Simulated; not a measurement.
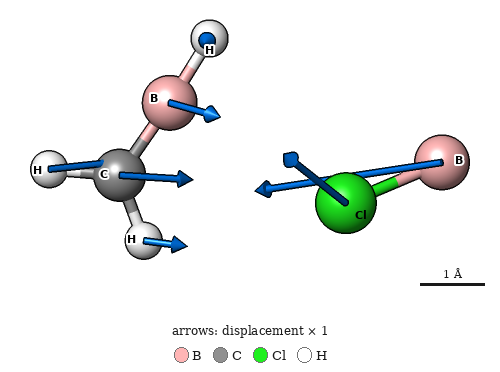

A relaxation of CH3B2Cl. The starting structure is drawn; blue arrows show the displacements, at their true length. The two geometries are superimposed by the best rigid fit.

The picture is a ball-and-stick view, seen face on.



All numbers below come from RKS PBE0-D4/def2-TZVP. (force threshold 0.005 eV/Å; at most 200 steps)

**Which element moves most?**

Boron: up to 3.39 Å, against 1.92 Å for chlorine.

**Describe the change and its energy.**

After 40 accepted moves (46 points after the start) the energy has fallen by 45.1 kcal/mol. Largest force component: 0.58 eV/Å at the start, 0.00081 eV/Å at the end. The line search rejected the trial steps at points 2, 6, 8, 14, 18, 22 of the run, counted from 0. The atom that moves furthest after the best rigid fit is a B atom (3.39 Å). By element the largest moves are B 3.39 Å, Cl 1.92 Å, H 1.55 Å, C 1.21 Å. Some distances before and after: B–C 5.054 → 1.541 Å, B–Cl 1.740 → 3.743 Å, B–Cl 3.216 → 1.744 Å, B–C 1.392 → 1.547 Å. New bonds form, among them: B–C (5.05 → 1.54 Å), B–Cl (3.22 → 1.74 Å). Bonds break, among them: B–Cl (1.74 → 3.74 Å). Among the angles between lasting bonds that change: C–B–H 177.1° → 122.5°, B–C–H 125.5° → 113.3°, B–C–H 119.7° → 112.4°. Cost: 84 s on 2 threads of Intel Xeon Platinum 8488C, on a shared host.

Limits of the set-up: the start holds two separate molecules, 3.2 Å apart at their closest, whose relative position is a soft coordinate.
